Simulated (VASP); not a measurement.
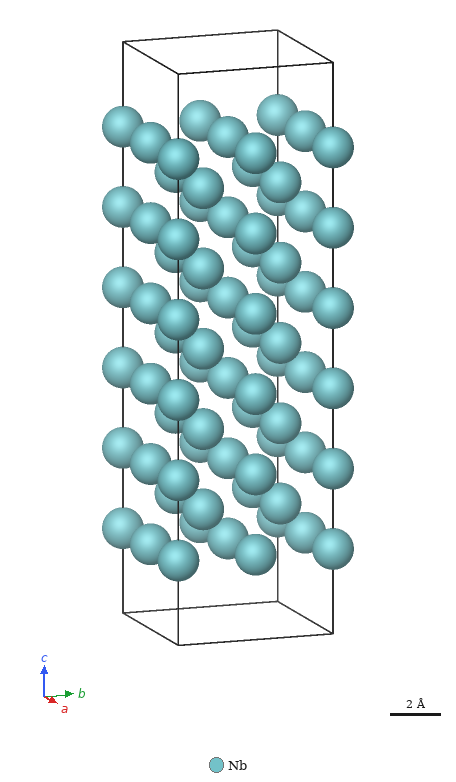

*The starting structure (spheres-only view of the 2 × 2 repeat of the cell, with the vacuum cut short, seen slightly off an axis). An atom can appear more than once, as a periodic image.*

**Nb: geometry relaxation (part 1 of 4)**

- system: Nb (slab, 11 atoms in the cell)
- method: Kohn-Sham DFT of a periodic cell, PBE, VASP PAW PBE potentials, recommended (VASP 6.6.1)

The run did not end well.

## OSZICAR
```
N       E                     dE             d eps       ncg     rms          rms(c)
DAV:   1     0.196963690420E+04    0.19696E+04   -0.79945E+04  6976   0.166E+03
DAV:   2     0.651427374253E+02   -0.19045E+04   -0.18600E+04  7315   0.713E+02
DAV:   3    -0.100501885373E+03   -0.16564E+03   -0.16041E+03 10120   0.144E+02
DAV:   4    -0.118139234008E+03   -0.17637E+02   -0.17351E+02 10592   0.406E+01
DAV:   5    -0.120008413744E+03   -0.18692E+01   -0.18567E+01 10136   0.109E+01    0.241E+01
RMM:   6    -0.215741327411E+03   -0.95733E+02   -0.26950E+02  8092   0.357E+01    0.249E+01
RMM:   7    -0.121550631913E+03    0.94191E+02   -0.32788E+01  7894   0.198E+01    0.144E+01
RMM:   8    -0.112350961948E+03    0.91997E+01   -0.16243E+01  7793   0.130E+01    0.866E+00
RMM:   9    -0.111474372360E+03    0.87659E+00   -0.49267E+00  8358   0.754E+00    0.868E+00
RMM:  10    -0.108771838508E+03    0.27025E+01   -0.19499E+00  9009   0.392E+00    0.292E+00
RMM:  11    -0.108814625747E+03   -0.42787E-01   -0.89865E-01  8831   0.270E+00    0.199E+00
RMM:  12    -0.108858368387E+03   -0.43743E-01   -0.68398E-01  9182   0.243E+00    0.940E-01
RMM:  13    -0.108971964801E+03   -0.11360E+00   -0.37198E-01  9341   0.162E+00    0.161E+00
RMM:  14    -0.108887357009E+03    0.84608E-01   -0.20507E-01  9931   0.939E-01    0.695E-01
RMM:  15    -0.108884926999E+03    0.24300E-02   -0.10239E-01  9987   0.709E-01    0.341E-01
RMM:  16    -0.108891642876E+03   -0.67159E-02   -0.86497E-02 10377   0.503E-01    0.230E-01
RMM:  17    -0.108897448184E+03   -0.58053E-02   -0.43849E-02 10584   0.433E-01    0.249E-01
RMM:  18    -0.108900040654E+03   -0.25925E-02   -0.46063E-02 10629   0.345E-01    0.672E-02
RMM:  19    -0.108902484414E+03   -0.24438E-02   -0.25062E-02 10658   0.289E-01    0.345E-02
RMM:  20    -0.108904711625E+03   -0.22272E-02   -0.23270E-02 10773   0.232E-01    0.318E-02
RMM:  21    -0.108905959119E+03   -0.12475E-02   -0.13330E-02 10594   0.199E-01    0.218E-02
RMM:  22    -0.108907252039E+03   -0.12929E-02   -0.12989E-02 10134   0.166E-01    0.378E-02
RMM:  23    -0.108908258864E+03   -0.10068E-02   -0.83448E-03 10015   0.148E-01    0.846E-02
RMM:  24    -0.108908938328E+03   -0.67946E-03   -0.72525E-03  9909   0.126E-01    0.680E-02
RMM:  25    -0.108909292229E+03   -0.35390E-03   -0.45216E-03 10288   0.119E-01    0.346E-02
RMM:  26    -0.108909679101E+03   -0.38687E-03   -0.40466E-03 10265   0.104E-01    0.300E-02
RMM:  27    -0.108909934961E+03   -0.25586E-03   -0.27052E-03  9834   0.841E-02    0.256E-02
RMM:  28    -0.108910173499E+03   -0.23854E-03   -0.24036E-03  9438   0.720E-02    0.233E-02
RMM:  29    -0.108910344073E+03   -0.17057E-03   -0.16649E-03  9461   0.652E-02    0.292E-02
RMM:  30    -0.108910490023E+03   -0.14595E-03   -0.13841E-03  9697   0.619E-02    0.292E-02
RMM:  31    -0.108910616318E+03   -0.12630E-03   -0.10617E-03  9792   0.591E-02    0.427E-02
RMM:  32    -0.108910703323E+03   -0.87005E-04   -0.84185E-04  8973   0.455E-02    0.398E-02
RMM:  33    -0.108910764330E+03   -0.61007E-04   -0.62737E-04  8732   0.396E-02    0.350E-02
RMM:  34    -0.108910827234E+03   -0.62904E-04   -0.52787E-04  8847   0.356E-02    0.387E-02
RMM:  35    -0.108910854907E+03   -0.27673E-04   -0.41863E-04  8844   0.326E-02    0.272E-02
RMM:  36    -0.108910885346E+03   -0.30440E-04   -0.35196E-04  8415   0.289E-02    0.199E-02
RMM:  37    -0.108910913653E+03   -0.28306E-04   -0.28317E-04  8023   0.252E-02    0.195E-02
RMM:  38    -0.108910935029E+03   -0.21377E-04   -0.22783E-04  7821   0.226E-02    0.163E-02
RMM:  39    -0.108910952971E+03   -0.17942E-04   -0.17655E-04  7351   0.200E-02    0.173E-02
RMM:  40    -0.108910967252E+03   -0.14281E-04   -0.14305E-04  6733   0.179E-02    0.172E-02
RMM:  41    -0.108910976394E+03   -0.91420E-05   -0.12358E-04  7333   0.174E-02    0.125E-02
RMM:  42    -0.108910986571E+03   -0.10176E-04   -0.11141E-04  7658   0.176E-02    0.866E-03
RMM:  43    -0.108910998425E+03   -0.11855E-04   -0.95275E-05  7447   0.170E-02    0.134E-02
RMM:  44    -0.108911006483E+03   -0.80575E-05   -0.78846E-05  6569   0.145E-02    0.146E-02
RMM:  45    -0.108911012108E+03   -0.56246E-05   -0.59001E-05  5956   0.124E-02    0.153E-02
RMM:  46    -0.108911017861E+03   -0.57537E-05   -0.60159E-05  5523   0.113E-02    0.159E-02
RMM:  47    -0.108911021511E+03   -0.36492E-05   -0.40002E-05  5109   0.100E-02    0.162E-02
RMM:  48    -0.108911024758E+03   -0.32478E-05   -0.33613E-05  4885   0.905E-03    0.166E-02
RMM:  49    -0.108911026530E+03   -0.17718E-05   -0.24617E-05  4621   0.823E-03    0.167E-02
RMM:  50    -0.108911027798E+03   -0.12680E-05   -0.20247E-05  4881   0.780E-03    0.163E-02
RMM:  51    -0.108911026697E+03    0.11008E-05   -0.17039E-05  4826   0.734E-03    0.141E-02
RMM:  52    -0.108911026969E+03   -0.27208E-06   -0.14518E-05  4577   0.681E-03    0.127E-02
RMM:  53    -0.108911028017E+03   -0.10479E-05   -0.11711E-05  4230   0.596E-03    0.129E-02
RMM:  54    -0.108911029189E+03   -0.11718E-05   -0.94322E-06  3655   0.509E-03    0.138E-02
RMM:  55    -0.108911029800E+03   -0.61039E-06   -0.76657E-06  3430   0.460E-03
   1 F= -.10891103E+03 E0= -.10890984E+03  d E =-.108911E+03
       N       E                     dE             d eps       ncg     rms          rms(c)
DAV:   1    -0.108736978512E+03    0.17405E+00   -0.62545E+01  7114   0.397E+01    0.176E+00
RMM:   2    -0.109604514665E+03   -0.86754E+00   -0.34488E+00  6758   0.104E+01    0.316E+00
RMM:   3    -0.109264135185E+03    0.34038E+00   -0.87487E-01  8387   0.468E+00    0.209E+00
RMM:   4    -0.109133053722E+03    0.13108E+00   -0.22431E-01  9306   0.198E+00    0.881E-01
RMM:   5    -0.109114605657E+03    0.18448E-01   -0.59346E-02  9848   0.986E-01    0.514E-01
RMM:   6    -0.109118433488E+03   -0.38278E-02   -0.42138E-02  9597   0.760E-01    0.383E-01
RMM:   7    -0.109114816986E+03    0.36165E-02   -0.19703E-02 10406   0.428E-01    0.101E-01
RMM:   8    -0.109115951360E+03   -0.11344E-02   -0.12565E-02 10552   0.292E-01    0.631E-02
RMM:   9    -0.109116611082E+03   -0.65972E-03   -0.76156E-03 10499   0.233E-01    0.323E-02
RMM:  10    -0.109117119082E+03   -0.50800E-03   -0.52782E-03 10535   0.191E-01    0.215E-02
RMM:  11    -0.109117465053E+03   -0.34597E-03   -0.35109E-03 10342   0.163E-01    0.150E-02
RMM:  12    -0.109117710064E+03   -0.24501E-03   -0.24658E-03 10026   0.141E-01    0.685E-03
RMM:  13    -0.109117890021E+03   -0.17996E-03   -0.17855E-03  9782   0.122E-01    0.725E-03
RMM:  14    -0.109118022944E+03   -0.13292E-03   -0.13056E-03  9611   0.107E-01    0.453E-03
RMM:  15    -0.109118122052E+03   -0.99108E-04   -0.96427E-04  9522   0.947E-02    0.393E-03
RMM:  16    -0.109118198705E+03   -0.76653E-04   -0.74370E-04  9422   0.836E-02    0.347E-03
RMM:  17    -0.109118255410E+03   -0.56705E-04   -0.56175E-04  9393   0.740E-02    0.650E-03
RMM:  18    -0.109118301700E+03   -0.46290E-04   -0.45615E-04  9213   0.656E-02    0.807E-03
RMM:  19    -0.109118337286E+03   -0.35586E-04   -0.34816E-04  9139   0.583E-02    0.995E-03
RMM:  20    -0.109118363723E+03   -0.26436E-04   -0.26174E-04  8901   0.517E-02    0.111E-02
RMM:  21    -0.109118384228E+03   -0.20506E-04   -0.20278E-04  8788   0.464E-02    0.133E-02
RMM:  22    -0.109118402071E+03   -0.17843E-04   -0.17370E-04  8567   0.419E-02    0.151E-02
RMM:  23    -0.109118415939E+03   -0.13867E-04   -0.13075E-04  8325   0.375E-02    0.170E-02
RMM:  24    -0.109118427697E+03   -0.11758E-04   -0.10755E-04  8103   0.337E-02    0.183E-02
RMM:  25    -0.109118437187E+03   -0.94898E-05   -0.86287E-05  7785   0.305E-02    0.196E-02
RMM:  26    -0.109118444731E+03   -0.75439E-05   -0.68408E-05  7527   0.277E-02    0.206E-02
RMM:  27    -0.109118450459E+03   -0.57287E-05   -0.57052E-05  7225   0.253E-02    0.218E-02
RMM:  28    -0.109118454962E+03   -0.45024E-05   -0.48005E-05  6728   0.230E-02    0.218E-02
RMM:  29    -0.109118459296E+03   -0.43341E-05   -0.40021E-05  6747   0.212E-02    0.233E-02
RMM:  30    -0.109118462327E+03   -0.30312E-05   -0.32461E-05  6340   0.194E-02    0.232E-02
RMM:  31    -0.109118464900E+03   -0.25735E-05   -0.27089E-05  6069   0.178E-02    0.238E-02
RMM:  32    -0.109118467172E+03   -0.22714E-05   -0.22993E-05  5891   0.163E-02    0.241E-02
RMM:  33    -0.109118469051E+03   -0.18791E-05   -0.19327E-05  5777   0.151E-02    0.247E-02
RMM:  34    -0.109118470606E+03   -0.15553E-05   -0.16047E-05  5702   0.138E-02    0.249E-02
RMM:  35    -0.109118471940E+03   -0.13335E-05   -0.13603E-05  5517   0.128E-02    0.253E-02
RMM:  36    -0.109118472997E+03   -0.10573E-05   -0.12011E-05  5347   0.117E-02    0.253E-02
RMM:  37    -0.109118473973E+03   -0.97626E-06   -0.10035E-05  5173   0.108E-02    0.257E-02
RMM:  38    -0.109118474774E+03   -0.80061E-06   -0.86084E-06  4977   0.997E-03
   2 F= -.10911847E+03 E0= -.10911819E+03  d E =-.207445E+00
       N       E                     dE             d eps       ncg     rms          rms(c)
DAV:   1    -0.108821708162E+03    0.29677E+00   -0.61288E+01  7080   0.399E+01    0.186E+00
RMM:   2    -0.109869402169E+03   -0.10477E+01   -0.34431E+00  6771   0.102E+01    0.355E+00
RMM:   3    -0.109315867762E+03    0.55353E+00   -0.88108E-01  8342   0.467E+00    0.183E+00
RMM:   4    -0.109207966048E+03    0.10790E+00   -0.23362E-01  9262   0.201E+00    0.916E-01
RMM:   5    -0.109187155158E+03    0.20811E-01   -0.60024E-02  9776   0.982E-01    0.513E-01
RMM:   6    -0.109190192630E+03   -0.30375E-02   -0.48069E-02  9431   0.804E-01    0.324E-01
RMM:   7    -0.109187086137E+03    0.31065E-02   -0.18940E-02 10348   0.434E-01    0.977E-02
RMM:   8    -0.109188299704E+03   -0.12136E-02   -0.13517E-02 10505   0.279E-01    0.578E-02
RMM:   9    -0.109188918145E+03   -0.61844E-03   -0.66658E-03 10487   0.227E-01    0.311E-02
RMM:  10    -0.109189394800E+03   -0.47665E-03   -0.50388E-03 10502   0.181E-01    0.197E-02
RMM:  11    -0.109189702780E+03   -0.30798E-03   -0.31585E-03 10303   0.154E-01    0.134E-02
RMM:  12    -0.109189933771E+03   -0.23099E-03   -0.23019E-03  9972   0.132E-01    0.608E-03
RMM:  13    -0.109190092363E+03   -0.15859E-03   -0.15708E-03  9720   0.114E-01    0.671E-03
RMM:  14    -0.109190215169E+03   -0.12281E-03   -0.11978E-03  9584   0.998E-02    0.449E-03
RMM:  15    -0.109190302945E+03   -0.87776E-04   -0.84247E-04  9507   0.883E-02    0.329E-03
RMM:  16    -0.109190372623E+03   -0.69679E-04   -0.67030E-04  9412   0.774E-02    0.346E-03
RMM:  17    -0.109190421817E+03   -0.49194E-04   -0.48522E-04  9346   0.685E-02    0.611E-03
RMM:  18    -0.109190461707E+03   -0.39890E-04   -0.39399E-04  9198   0.606E-02    0.713E-03
RMM:  19    -0.109190492676E+03   -0.30970E-04   -0.29542E-04  9094   0.538E-02    0.830E-03
RMM:  20    -0.109190515659E+03   -0.22982E-04   -0.22605E-04  8813   0.475E-02    0.912E-03
RMM:  21    -0.109190532971E+03   -0.17312E-04   -0.17560E-04  8631   0.427E-02    0.113E-02
RMM:  22    -0.109190547605E+03   -0.14634E-04   -0.13256E-04  8512   0.390E-02    0.106E-02
RMM:  23    -0.109190559329E+03   -0.11723E-04   -0.11783E-04  8142   0.351E-02    0.114E-02
RMM:  24    -0.109190569939E+03   -0.10610E-04   -0.85042E-05  8254   0.330E-02    0.112E-02
RMM:  25    -0.109190577922E+03   -0.79835E-05   -0.79884E-05  7722   0.294E-02    0.108E-02
RMM:  26    -0.109190586016E+03   -0.80934E-05   -0.58439E-05  7837   0.280E-02    0.111E-02
RMM:  27    -0.109190593540E+03   -0.75246E-05   -0.60174E-05  7466   0.250E-02    0.101E-02
RMM:  28    -0.109190597819E+03   -0.42784E-05   -0.40313E-05  7142   0.228E-02    0.116E-02
RMM:  29    -0.109190601336E+03   -0.35174E-05   -0.35846E-05  6898   0.203E-02    0.115E-02
RMM:  30    -0.109190604257E+03   -0.29212E-05   -0.26947E-05  6699   0.189E-02    0.126E-02
RMM:  31    -0.109190606367E+03   -0.21100E-05   -0.23765E-05  6417   0.171E-02    0.119E-02
RMM:  32    -0.109190608270E+03   -0.19026E-05   -0.19963E-05  6232   0.158E-02    0.127E-02
RMM:  33    -0.109190609970E+03   -0.17001E-05   -0.16966E-05  5972   0.143E-02    0.124E-02
RMM:  34    -0.109190611552E+03   -0.15825E-05   -0.13323E-05  6045   0.134E-02    0.140E-02
RMM:  35    -0.109190613287E+03   -0.17351E-05   -0.13413E-05  5854   0.122E-02    0.149E-02
RMM:  36    -0.109190614558E+03   -0.12706E-05   -0.99995E-06  5847   0.116E-02    0.176E-02
RMM:  37    -0.109190615402E+03   -0.84425E-06   -0.85752E-06  5749   0.113E-02
   3 F= -.10919062E+03 E0= -.10919049E+03  d E =-.279586E+00
       N       E                     dE             d eps       ncg     rms          rms(c)
DAV:   1    -0.109167455650E+03    0.23159E-01   -0.67235E+00  7594   0.138E+01    0.498E-01
RMM:   2    -0.109213774817E+03   -0.46319E-01   -0.34649E-01  6277   0.357E+00    0.585E-01
RMM:   3    -0.109232367001E+03   -0.18592E-01   -0.90357E-02  8336   0.165E+00    0.770E-01
RMM:   4    -0.109209797235E+03    0.22570E-01   -0.28333E-02  9678   0.637E-01    0.293E-01
RMM:   5    -0.109207715509E+03    0.20817E-02   -0.45591E-03  9967   0.306E-01    0.184E-01
RMM:   6    -0.109207648138E+03    0.67371E-04   -0.36707E-03  9441   0.251E-01    0.868E-02
RMM:   7    -0.109207652915E+03   -0.47769E-05   -0.15319E-03  9978   0.152E-01    0.364E-02
RMM:   8    -0.109207717390E+03   -0.64475E-04   -0.93119E-04 10415   0.993E-02    0.218E-02
RMM:   9    -0.109207763444E+03   -0.46054E-04   -0.54247E-04 10170   0.770E-02    0.107E-02
RMM:  10    -0.109207802583E+03   -0.39138E-04   -0.38832E-04  9711   0.631E-02    0.749E-03
RMM:  11    -0.109207829165E+03   -0.26582E-04   -0.25733E-04  9348   0.542E-02    0.491E-03
RMM:  12    -0.109207848880E+03   -0.19715E-04   -0.19238E-04  9193   0.474E-02    0.314E-03
RMM:  13    -0.109207863324E+03   -0.14444E-04   -0.13825E-04  9032   0.412E-02    0.222E-03
RMM:  14    -0.109207874904E+03   -0.11579E-04   -0.10775E-04  8899   0.364E-02    0.153E-03
RMM:  15    -0.109207883345E+03   -0.84410E-05   -0.80446E-05  8616   0.320E-02    0.152E-03
RMM:  16    -0.109207890253E+03   -0.69078E-05   -0.63692E-05  8370   0.283E-02    0.834E-04
RMM:  17    -0.109207895163E+03   -0.49099E-05   -0.47558E-05  8066   0.252E-02    0.144E-03
RMM:  18    -0.109207899195E+03   -0.40325E-05   -0.39170E-05  7703   0.223E-02    0.138E-03
RMM:  19    -0.109207901859E+03   -0.26643E-05   -0.30344E-05  7437   0.203E-02    0.426E-03
RMM:  20    -0.109207904526E+03   -0.26663E-05   -0.25234E-05  6858   0.181E-02    0.420E-03
RMM:  21    -0.109207906462E+03   -0.19360E-05   -0.19734E-05  6551   0.164E-02    0.485E-03
RMM:  22    -0.109207908093E+03   -0.16316E-05   -0.16479E-05  6249   0.150E-02    0.510E-03
RMM:  23    -0.109207909597E+03   -0.15038E-05   -0.12772E-05  6485   0.138E-02    0.404E-03
RMM:  24    -0.109207910717E+03   -0.11195E-05   -0.11321E-05  6190   0.127E-02    0.410E-03
RMM:  25    -0.109207911604E+03   -0.88734E-06   -0.92577E-06  5663   0.115E-02
   4 F= -.10920791E+03 E0= -.10920787E+03  d E =-.172962E-01
       N       E                     dE             d eps       ncg     rms          rms(c)
DAV:   1    -0.109124817062E+03    0.83094E-01   -0.15438E+01  7104   0.210E+01    0.798E-01
RMM:   2    -0.109217122549E+03   -0.92305E-01   -0.75034E-01  6249   0.540E+00    0.785E-01
RMM:   3    -0.109280880310E+03   -0.63758E-01   -0.20623E-01  8250   0.250E+00    0.125E+00
RMM:   4    -0.109218423267E+03    0.62457E-01   -0.67903E-02  9576   0.103E+00    0.451E-01
RMM:   5    -0.109213138924E+03    0.52843E-02   -0.10933E-02  9889   0.488E-01    0.285E-01
RMM:   6    -0.109212875445E+03    0.26348E-03   -0.79164E-03  9531   0.360E-01    0.155E-01
RMM:   7    -0.109212925210E+03   -0.49765E-04   -0.37599E-03  9864   0.248E-01    0.611E-02
RMM:   8    -0.109213047249E+03   -0.12204E-03   -0.20594E-03 10349   0.160E-01    0.328E-02
RMM:   9    -0.109213159430E+03   -0.11218E-03   -0.13677E-03 10494   0.119E-01    0.173E-02
RMM:  10    -0.109213249024E+03   -0.89594E-04   -0.89962E-04 10126   0.972E-02    0.123E-02
RMM:  11    -0.109213314327E+03   -0.65303E-04   -0.63432E-04  9620   0.828E-02    0.857E-03
RMM:  12    -0.109213360508E+03   -0.46181E-04   -0.44907E-04  9398   0.726E-02    0.477E-03
RMM:  13    -0.109213395739E+03   -0.35231E-04   -0.34176E-04  9267   0.630E-02    0.404E-03
RMM:  14    -0.109213422096E+03   -0.26358E-04   -0.24758E-04  9171   0.561E-02    0.256E-03
RMM:  15    -0.109213442153E+03   -0.20056E-04   -0.19628E-04  9025   0.492E-02    0.298E-03
RMM:  16    -0.109213458490E+03   -0.16337E-04   -0.15074E-04  8933   0.440E-02    0.149E-03
```

The PBE relaxation behind this (11 atoms in its input) was stopped at its time limit after 3.4 h of wall time on 2 MPI ranks of Intel Xeon Platinum 8488C (Sapphire Rapids). Command: `mpirun -np 2 vasp_std > vasp.out`. The host was shared with other jobs, which can slow a run.
